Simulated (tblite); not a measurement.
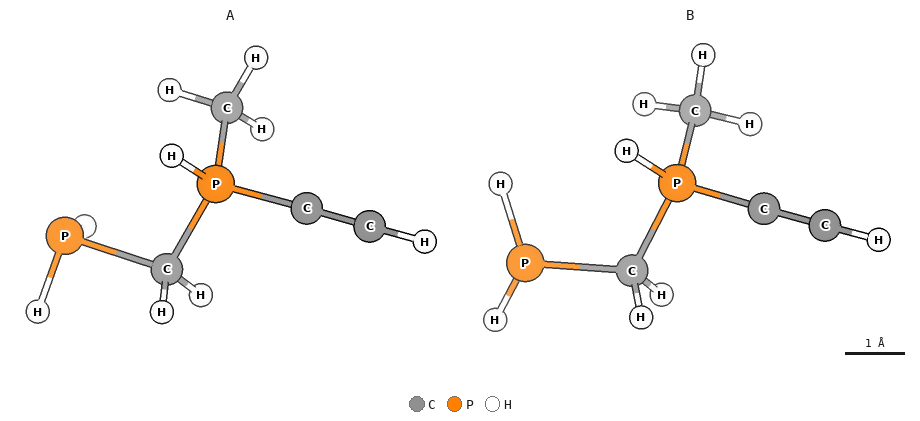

Two geometries of C₄H₉P₂ (charge +1), drawn at one scale. One is the start of a relaxation, the other its converged end. Style: ball-and-stick. Shown at a tilt.

Computed with GFN2-xTB geometry optimisation, gas phase (tblite). 

### Which one is relaxed?

Structure A is the relaxed one. The atom that moves furthest after the best rigid fit is an H atom (1.61 Å). Largest moves by element: H 1.61 Å, P 0.51 Å, C 0.24 Å. Among the contacts that change: H–P 1.459 → 1.395 Å, C–P 1.850 → 1.911 Å, H–P 1.434 → 1.390 Å, C–P 1.831 → 1.800 Å. Bond angles that change, for instance: H–P–H 112.5° → 93.0°, C–P–H 113.1° → 93.7°, C–P–H 112.5° → 94.6°. After 135 geometry steps the energy has fallen by 29.2 kcal/mol. Cost: 1.4 s on 1 thread of Arm Neoverse N1, with other jobs on the host.
